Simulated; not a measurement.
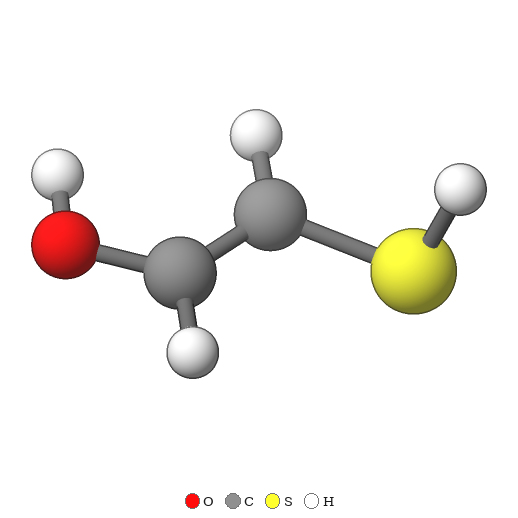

Ball-and-stick drawing of a structure. Every bond is drawn as one stick, whatever its order.

The computed structure is the end point of a PBE0-D4/def2-TZVP optimisation. No frequency run is at hand to confirm it as a minimum.

> Which formula does it have?

C₂H₄OS, 8 atoms: 2 carbon, 4 hydrogen, 1 oxygen and 1 sulfur.

> How many sets of symmetry-equivalent atoms are there?

8: 1 O, 1 C, 1 C, 1 S, 1 H, 1 H, 1 H, 1 H.

> What is the point group of this geometry?

C1.

> Count the bonded pairs by element.

2 C–H, 1 C–O, 1 C–C, 1 O–H, 1 S–H, 1 C–S. Sticks follow a distance rule.

Time and hardware: the PBE0-D4/def2-TZVP run behind this (8 atoms in its input) needed 27 s of wall time on 2 threads of Arm Neoverse V2. The host was shared with other jobs. The program was a development build.
